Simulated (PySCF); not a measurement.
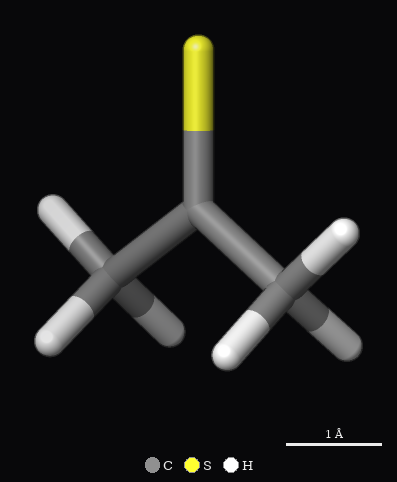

C₃H₆S, before the relaxation. Style: stick. Shown from a free direction.

The start comes from MMFF94s.

Method: PySCF, PBE0-D3(BJ)/def2-SVP geometry optimisation, gas phase.

```xyz
10

C    -1.2675   -0.1672    0.2612
C    -0.0506    0.3433   -0.4675
C     1.3019   -0.0665    0.0572
S    -0.1962    1.3318   -1.8139
H    -1.2307    0.1727    1.3006
H    -1.2578   -1.2614    0.2506
H    -2.2017    0.1800   -0.1889
H     2.1237    0.3495   -0.5323
H     1.4030    0.2759    1.0916
H     1.3758   -1.1582    0.0415
```

Question: Where does the relaxation end?

Answer: After 6 geometry steps the energy has fallen by 1.67 kcal/mol. Largest force component: 1.5 eV/Å at the start, 0.0043 eV/Å at the end. The atom that moves furthest after the best rigid fit is H10 (0.032 Å). Largest moves by element: H 0.032 Å, C 0.031 Å, S 0.019 Å. Near-neighbour distances that change, for instance: C2–S4 1.677 → 1.627 Å, C1–C2 1.507 → 1.498 Å, C1–H5 1.094 → 1.104 Å. Bond angles that change, for instance: H5–C1–H6 108.6° → 106.3°, C1–C2–C3 117.6° → 115.4°.

The structure at the end:

```xyz
10

C    -1.2446   -0.1604    0.2506
C    -0.0531    0.3614   -0.4924
C     1.2772   -0.0613    0.0503
S    -0.1943    1.3222   -1.7977
H    -1.2035    0.1610    1.3057
H    -1.2302   -1.2640    0.2630
H    -2.1821    0.1865   -0.1993
H     2.1022    0.3540   -0.5402
H     1.3781    0.2632    1.1005
H     1.3503   -1.1626    0.0594
```

Cost: the PBE0-D3(BJ)/def2-SVP geometry optimisation behind this (10 atoms in its input) took 19 s of wall time on one thread (processor not recorded).
